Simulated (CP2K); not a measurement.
**C2H6Si (SMILES CC[SiH]): PBE0/TZV2P-MOLOPT-PBE0-GTH (core potential)**

What is the energy change on altering one bond length of C2H6Si at PBE0/TZV2P-MOLOPT-PBE0-GTH (core potential)? 

The results are computed with CP2K 2026.2.

2 further runs of the same task are left out: 2 set aside as unsound or not needed. Runs told in other sessions of the task aren't counted.

## Step 1: The system as given

C2H6Si has 9 atoms, charge 0, and is taken as a singlet. SMILES: `CC[SiH]`. The coordinates come from a PBE0-D4/def2-TZVP relaxation. This is one conformer, not always the lowest.

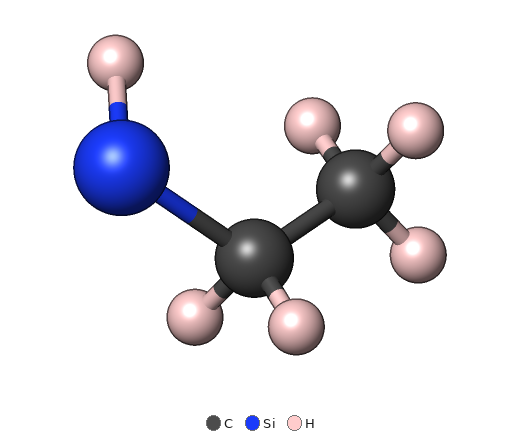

The structure, seen from a chosen angle (carbon dark grey, silicon blue, hydrogen pink).

## Step 2: A single-point energy at PBE0/TZV2P-MOLOPT-PBE0-GTH (core potential)

Contents of molecule.xyz:

```xyz
9

C     -0.593600     0.495600    -0.562700
C      0.423400    -0.563800    -0.158900
Si     1.475100    -0.358700     1.398700
H     -1.208900     0.173100    -1.407700
H     -0.098000     1.423000    -0.860500
H     -1.258400     0.736300     0.269500
H      1.051000    -0.864800    -1.004300
H     -0.103000    -1.497700     0.133400
H      0.401100     0.410600     2.175300
```

Contents of mol.inp:

```
&FORCE_EVAL
    METHOD QS
    &DFT
        BASIS_SET_FILE_NAME BASIS_MOLOPT_UZH
        BASIS_SET_FILE_NAME BASIS_ADMM_UZH
        POTENTIAL_FILE_NAME POTENTIAL_UZH
        CHARGE 0
        MULTIPLICITY 1
        &QS
            METHOD GPW
            EPS_DEFAULT 1.0E-10
        &END QS
        &MGRID
            CUTOFF 400
            REL_CUTOFF 50
            NGRIDS 4
        &END MGRID
        &POISSON
            PERIODIC NONE
            POISSON_SOLVER MULTIPOLE
        &END POISSON
        &SCF
            SCF_GUESS ATOMIC
            EPS_SCF 1.0E-06
            MAX_SCF 40
            &OT ON
                MINIMIZER CG
                PRECONDITIONER FULL_SINGLE_INVERSE
            &END OT
            &OUTER_SCF
                EPS_SCF 1.0E-06
                MAX_SCF 8
            &END OUTER_SCF
        &END SCF
        &XC
            &XC_FUNCTIONAL
                &PBE
                    SCALE_X 0.75
                    SCALE_C 1.0
                &END PBE
            &END XC_FUNCTIONAL
            &HF
                FRACTION 0.25
                &SCREENING
                    EPS_SCHWARZ 1.0E-09
                    SCREEN_ON_INITIAL_P F
                &END SCREENING
                &INTERACTION_POTENTIAL
                    POTENTIAL_TYPE COULOMB
                &END INTERACTION_POTENTIAL
                &MEMORY
                    MAX_MEMORY 1050
                &END MEMORY
            &END HF
        &END XC
        &AUXILIARY_DENSITY_MATRIX_METHOD
            ADMM_TYPE ADMMS
            EXCH_CORRECTION_FUNC PBEX
        &END AUXILIARY_DENSITY_MATRIX_METHOD
        &PRINT
            &MOMENTS
                PERIODIC F
                REFERENCE COM
                MAX_MOMENT 1
            &END MOMENTS
            &MO_CUBES
                NLUMO 1
                NHOMO -1
                WRITE_CUBE F
            &END MO_CUBES
            &HIRSHFELD OFF
            &END HIRSHFELD
        &END PRINT
    &END DFT
    &SUBSYS
        &CELL
            ABC [angstrom] 9.7 9.9 10.6
            PERIODIC NONE
        &END CELL
        &TOPOLOGY
            COORD_FILE_NAME molecule.xyz
            COORD_FILE_FORMAT XYZ
            &CENTER_COORDINATES
            &END CENTER_COORDINATES
        &END TOPOLOGY
        &KIND C
            BASIS_SET ORB TZV2P-MOLOPT-PBE0-GTH-q4
            BASIS_SET AUX_FIT admm-tzp-q4
            POTENTIAL GTH-PBE0-q4
        &END KIND
        &KIND Si
            BASIS_SET ORB TZV2P-MOLOPT-PBE0-GTH-q4
            BASIS_SET AUX_FIT admm-tzp-q4
            POTENTIAL GTH-PBE0-q4
        &END KIND
        &KIND H
            BASIS_SET ORB TZV2P-MOLOPT-PBE0-GTH-q1
            BASIS_SET AUX_FIT admm-tzp-q1
            POTENTIAL GTH-PBE0-q1
        &END KIND
    &END SUBSYS
&END FORCE_EVAL
&GLOBAL
    PROJECT mol
    RUN_TYPE ENERGY
    PRINT_LEVEL MEDIUM
&END GLOBAL
```

Started as:

```sh
$ OMP_NUM_THREADS=1 cp2k.psmp -i mol.inp > mol.out 2>&1
```

The program printed:

```text
CP2K| version string:                                       CP2K version 2026.2
[...]
 GLOBAL| Method name                                                        CP2K
[...]
 GLOBAL| Run type                                                         ENERGY
[...]
 DFT| Spin restricted Kohn-Sham (RKS) calculation                            RKS
 DFT| Multiplicity                                                             1
[...]
 DFT| Charge                                                                   0
[...]
 FUNCTIONAL| PBE:
 QS| Method:                                                                 GPW
[...]
 QS| Density cutoff [a.u.]:                                                200.0
[...]
 QS| Relative density cutoff [a.u.]:                                        25.0
[...]
                             - Atoms:                                          9
[...]
                             - Spherical basis functions:                    171
[...]
 Number of electrons:                                                         18
[...]
     1 OT CG       0.80E-01    9.5     0.13722295       -15.8341032223 -1.58E+01
[...]
    38 OT CG       0.15E+00    6.3     0.00000080       -18.8034199037 -1.23E-10
  *** SCF run converged in    38 steps ***
[...]
  Overlap energy of the core charge distribution:               0.00000150701201
  Self energy of the core charge distribution:                -45.10029109290551
  Core Hamiltonian energy:                                     13.43138214397055
  Hartree energy:                                              19.64715974859270
  Exchange-correlation energy:                                 -5.22509353544364
  Hartree-Fock Exchange energy:                                -1.55657867492162
  Total energy:                                               -18.80341990369551
[...]
                     Mulliken Population Analysis
 #  Atom  Element  Kind  Atomic population                           Net charge
       1     C        1          4.144595                             -0.144595
       2     C        1          4.278317                             -0.278317
       3     Si       2          3.783295                              0.216705
       4     H        3          0.946802                              0.053198
       5     H        3          0.949477                              0.050523
       6     H        3          0.938683                              0.061317
       7     H        3          0.932660                              0.067340
       8     H        3          0.932346                              0.067654
       9     H        3          1.093826                             -0.093826
 # Total charge                             18.000000                  0.000000
[...]
  Dipole moment [Debye]
    X= -0.9738780E+00 Y=  0.5715283E-01 Z= -0.9887575E+00  Total=      1.3890091
[...]
 HOMO - LUMO gap [eV] :    3.803992
 ENERGY| Total FORCE_EVAL ( QS ) energy [hartree]            -18.803419903695506
[...]
```

Wall time 5.8 min (1 thread of Intel Xeon Platinum 8259CL at 2.50GHz (Skylake/Cascade Lake), shared host); peak memory 0.96 GiB.

## Step 3: The distorted shape at the same level

Contents of mol.inp:

```
&FORCE_EVAL
  METHOD QS
  &DFT
    BASIS_SET_FILE_NAME BASIS_MOLOPT_UZH
    BASIS_SET_FILE_NAME BASIS_ADMM_UZH
    POTENTIAL_FILE_NAME POTENTIAL_UZH
    &QS
      METHOD GPW
      EPS_DEFAULT 1.0E-10
    &END
    &MGRID
      CUTOFF 400
      REL_CUTOFF 50
      NGRIDS 4
    &END
    &POISSON
      PERIODIC NONE
      POISSON_SOLVER MULTIPOLE
    &END
    &SCF
      SCF_GUESS ATOMIC
      EPS_SCF 1.0E-06
      MAX_SCF 100
      ADDED_MOS 10
      &DIAGONALIZATION
        ALGORITHM STANDARD
      &END
      &MIXING
        METHOD DIRECT_P_MIXING
        ALPHA 0.4
      &END
    &END
    &XC
      &XC_FUNCTIONAL
        &PBE
          SCALE_X 0.75
          SCALE_C 1.0
        &END
      &END
      &HF
        FRACTION 0.25
        &SCREENING
          EPS_SCHWARZ 1.0E-09
        &END
        &MEMORY
          MAX_MEMORY 1050
        &END
      &END
    &END
    &AUXILIARY_DENSITY_MATRIX_METHOD
      ADMM_TYPE ADMMS
      EXCH_CORRECTION_FUNC PBEX
    &END
    &PRINT
      &MOMENTS
        PERIODIC F
        REFERENCE COM
        MAX_MOMENT 1
      &END
      &MO ON
        ENERGIES T
        OCCUPATION_NUMBERS T
        NDIGITS 6
        &EACH
          QS_SCF 0
        &END
        ADD_LAST NUMERIC
      &END
      &HIRSHFELD OFF
      &END
    &END
  &END
  &SUBSYS
    &CELL
      ABC 10 9.9 11.1
      PERIODIC NONE
    &END
    &COORD
      C      4.140307     5.482950     4.369877
      C      5.157306     4.423550     4.773677
      Si     6.524494     4.690175     6.798523
      H      3.525006     5.160450     3.524877
      H      4.635906     6.410350     4.072077
      H      3.475506     5.723650     5.202077
      H      5.784906     4.122550     3.928277
      H      4.630906     3.489650     5.065977
      H      5.450494     5.459475     7.575123
    &END
    &KIND C
      BASIS_SET ORB TZV2P-MOLOPT-PBE0-GTH-q4
      BASIS_SET AUX_FIT admm-tzp-q4
      POTENTIAL GTH-PBE0-q4
    &END
    &KIND Si
      BASIS_SET ORB TZV2P-MOLOPT-PBE0-GTH-q4
      BASIS_SET AUX_FIT admm-tzp-q4
      POTENTIAL GTH-PBE0-q4
    &END
    &KIND H
      BASIS_SET ORB TZV2P-MOLOPT-PBE0-GTH-q1
      BASIS_SET AUX_FIT admm-tzp-q1
      POTENTIAL GTH-PBE0-q1
    &END
  &END
&END

&GLOBAL
  PROJECT mol
  RUN_TYPE ENERGY
  PRINT_LEVEL MEDIUM
&END
```

Started as:

```sh
$ OMP_NUM_THREADS=1 cp2k.psmp -i mol.inp -o mol.out
```

The program printed, shortened:

```text
CP2K| version string:                                       CP2K version 2026.2
[...]
 GLOBAL| Method name                                                        CP2K
[...]
 GLOBAL| Run type                                                         ENERGY
[...]
 DFT| Spin restricted Kohn-Sham (RKS) calculation                            RKS
 DFT| Multiplicity                                                             1
[...]
 DFT| Charge                                                                   0
[...]
 FUNCTIONAL| PBE:
 QS| Method:                                                                 GPW
[...]
 QS| Density cutoff [a.u.]:                                                200.0
[...]
 QS| Relative density cutoff [a.u.]:                                        25.0
[...]
                             - Atoms:                                          9
[...]
                             - Spherical basis functions:                    171
[...]
 Number of electrons:                                                         18
[...]
     1 P_Mix/Diag. 0.40E+00   10.1     3.60950214       -15.9253397530 -1.59E+01
[...]
    17 DIIS/Diag.  0.44E-06    7.5     0.00000066       -18.7580738863 -3.50E-12
  *** SCF run converged in    17 steps ***
[...]
  Overlap energy of the core charge distribution:               0.00000150615641
  Self energy of the core charge distribution:                -45.10029109290551
  Core Hamiltonian energy:                                     13.16971806851942
  Hartree energy:                                              19.84932138195688
  Exchange-correlation energy:                                 -5.14793185134935
  Hartree-Fock Exchange energy:                                -1.52889189870045
  Total energy:                                               -18.75807388632260
[...]
                     Mulliken Population Analysis
 #  Atom  Element  Kind  Atomic population                           Net charge
       1     C        1          4.139391                             -0.139391
       2     C        1          4.316851                             -0.316851
       3     Si       2          3.735732                              0.264268
[...]
  Dipole moment [Debye]
    X= -0.2501670E+00 Y=  0.1157468E+00 Z=  0.1452381E+00  Total=      0.3115685
 ENERGY| Total FORCE_EVAL ( QS ) energy [hartree]            -18.758073886322595
[...]
```

Wall time 2 min (1 thread of Intel Xeon Platinum 8259CL at 2.50GHz (Skylake/Cascade Lake), shared host); peak memory 1.1 GiB.

## Step 4: Summary of results

Level: PBE0/TZV2P-MOLOPT-PBE0-GTH (core potential).

| quantity | value |
| --- | --- |
| first shape: total energy | -18.80342 Eh |
| first shape: dipole moment | 1.39 D |
| first shape: HOMO energy | -6.22 eV |
| first shape: LUMO energy | -2.42 eV |
| first shape: HOMO–LUMO gap | 3.80 eV |
| distorted shape: total energy | -18.75807 Eh |
| distorted shape: dipole moment | 0.31 D |
| distorted shape: HOMO energy | -6.18 eV |
| distorted shape: LUMO energy | -2.95 eV |
| distorted shape: HOMO–LUMO gap | 3.23 eV |
| energy change with the C2–Si3 bond stretched from 1.891 to 2.458 Å | 1.234 eV |

**Reading.** With the C2–Si3 bond stretched from 1.891 to 2.458 Å the energy rises by 1.23 eV (119 kJ/mol).
